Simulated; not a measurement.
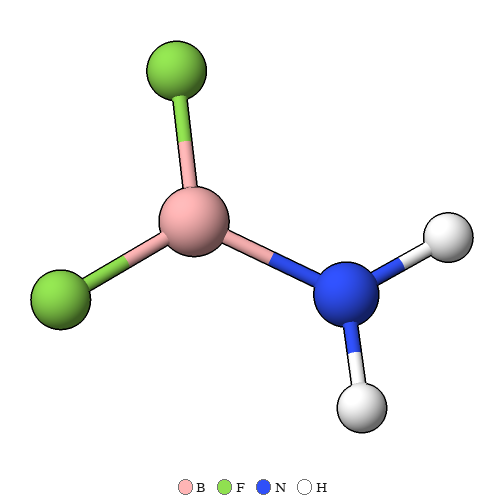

Harmonic vibrations computed with RKS PBE0-D4/def2-TZVP at a stationary point of the same level.

Q: Minimum or transition state?

A: A minimum: no imaginary frequency, and the lowest mode lies at 379 cm⁻¹.

Q: How many vibrational modes are there, and where do they lie?

A: 12 modes: 379, 433, 473, 551, 665, 879, 909, 1432, 1459, 1637, 3653, 3756 cm⁻¹.

The PBE0-D4/def2-TZVP vibrational analysis behind this (6 atoms in its input) took 19 s of wall time on 4 threads of Arm Neoverse V2. The host was shared with other jobs. The program was a development build.
